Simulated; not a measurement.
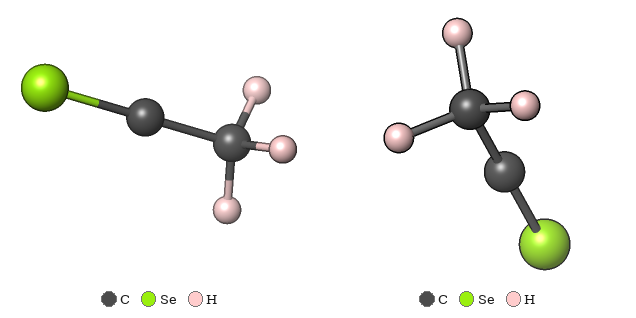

Both panels show the same species.

State: charge +1, singlet. Computed geometry: PBE-D4/def2-SVP optimisation. No frequency run is at hand to confirm it as a minimum.

Give the formula.

Answer. C2H3Se(+), 6 atoms: 2 carbon, 3 hydrogen and 1 selenium.

How many bonds of each kind are drawn?

Answer. 3 C–H, 1 C–C, 1 C–Se. Sticks follow a distance rule.

The calculation behind this (6 atoms in its input) took 28 s (wall time) on 2 threads of Arm Neoverse V2. The host was shared, so the time is rough. The program was a development build.
